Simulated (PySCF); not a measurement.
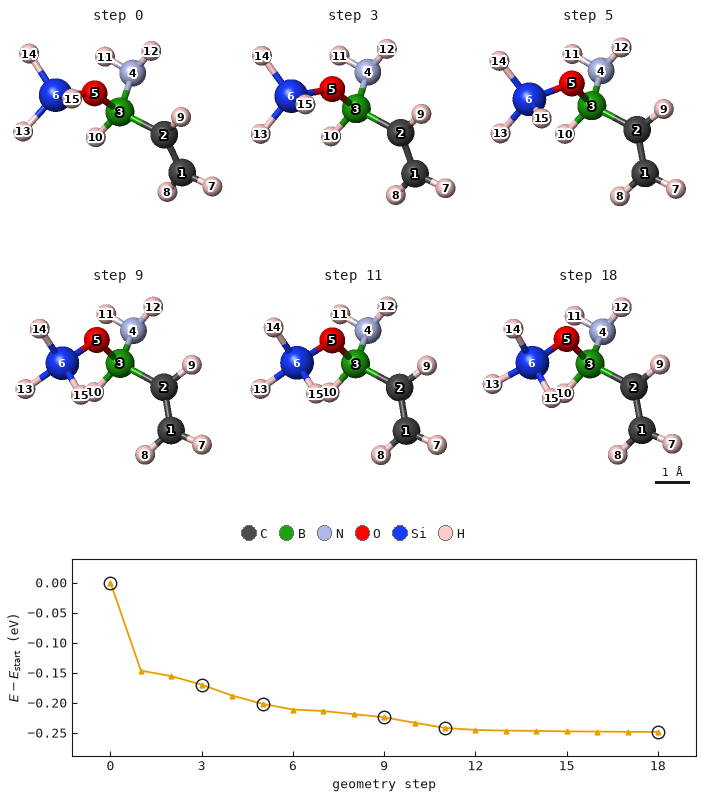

Frames of a relaxation of C₂H₉BNOSi (charge −1), marked on the history of the run. The picture is a ball-and-stick view, seen from a free direction.

The start comes from GFN2-xTB.

Theory: PBE0-D3(BJ)/def2-SVP geometry optimisation, gas phase in PySCF 2.14.0, density-fitted response routines. 

**Describe the path.**

The largest move after the best rigid fit is that of H15, 1.37 Å. Largest moves by element: H 1.37 Å, C 0.59 Å, O 0.45 Å, Si 0.33 Å, N 0.27 Å, B 0.25 Å. Some distances before and after: O5–Si6 1.551 → 1.620 Å, B3–H10 1.209 → 1.257 Å, Si6–H13 1.484 → 1.511 Å, Si6–H14 1.489 → 1.512 Å. Bond angles that change, for instance: B3–O5–Si6 151.5° → 123.0°, O5–Si6–H15 111.2° → 116.1°, C2–B3–H10 113.8° → 109.7°. Among other motions, groups turn about O5–Si6 by about 55°, C2–B3 by about 25°. After 18 geometry steps the energy has fallen by 0.248 eV. From step 0 to 3: H8 moves most (0.29 Å), energy −0.170 eV. From step 3 to 5: H8 moves most (0.59 Å), energy −0.032 eV. From step 5 to 9: H15 moves most (0.66 Å), energy −0.022 eV. From step 9 to 11: H atoms move most (0.07 Å), energy −0.018 eV. From step 11 to 18: H15 moves most (0.21 Å), energy −0.007 eV.

Limits of the set-up: the basis has no diffuse functions, which an anion needs.

Run time: the PBE0-D3(BJ)/def2-SVP geometry optimisation behind this (15 atoms in its input) needed 5.8 min of wall time on one thread (processor not recorded).
